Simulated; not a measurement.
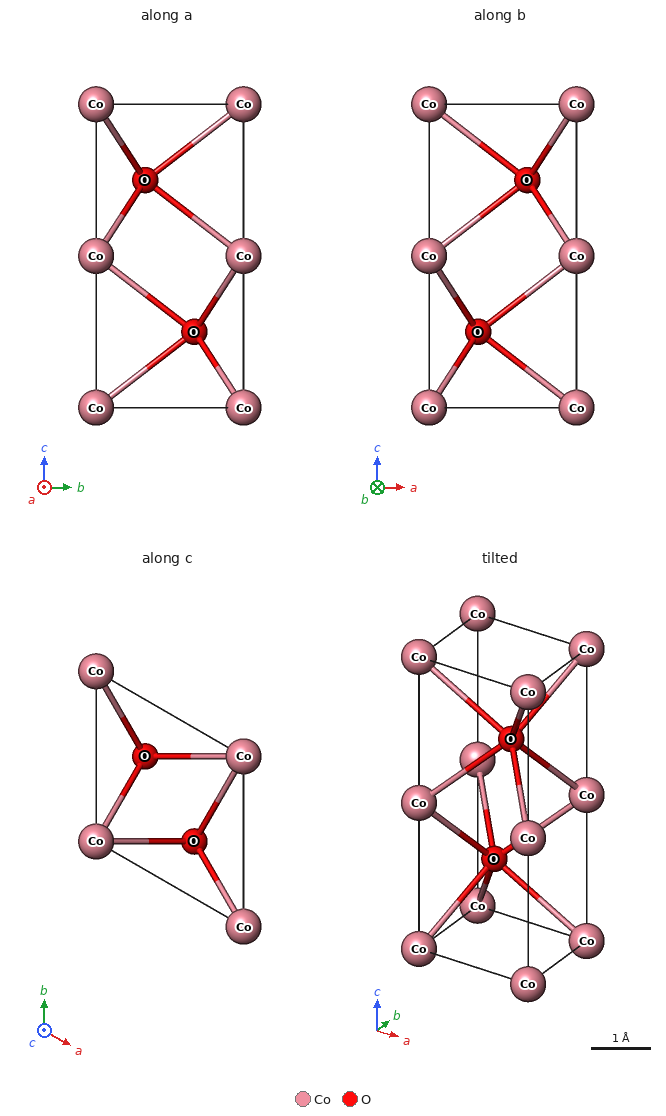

The image is a ball-and-stick drawing of a crystal, viewed along the a axis, along the b axis, along the c axis and slightly off an axis. One conventional unit cell is outlined, and atoms on its boundary appear in each equivalent place.

Lattice parameters: a = 2.8939 Å, b = 2.8939 Å, c = 5.1576 Å, α = 90.000°, β = 90.000°, γ = 120.000°.

**From the views, write a CIF in P1 with every atom of the cell.**

```cif
data_structure
_symmetry_space_group_name_H-M 'P 1'
_symmetry_Int_Tables_number 1
_cell_length_a 2.8939
_cell_length_b 2.8939
_cell_length_c 5.1576
_cell_angle_alpha 90.000
_cell_angle_beta 90.000
_cell_angle_gamma 120.000
_cell_volume 37.41
loop_
_atom_site_label
_atom_site_type_symbol
_atom_site_fract_x
_atom_site_fract_y
_atom_site_fract_z
_atom_site_occupancy
Co1 Co 0.0000 0.0000 0.0000 1
Co2 Co 0.0000 0.0000 0.5000 1
O1 O 0.3333 0.6667 0.2500 1
O2 O 0.6667 0.3333 0.7500 1
```

The initial geometry was a structure type filled with these elements by a generator (whether the compound takes this form wasn't checked). The geometry comes from a coarse first relaxation with the program, DFT r2SCAN, scalar-relativistic, plane waves, PAW.

Timing: a run of the r2SCAN cell relaxation behind this (4 atoms in its input) took 48 s on one thread of virtual AMD Turin (Zen 5), with a peak memory of 0.49 GiB. The command was `dft run input.yaml --threads 1 --pin off --max-ram 2560MiB --backend cpu --events-out ev --progress --plain --runs-dir out`. The host was shared, so the time is rough. The program was a development build.
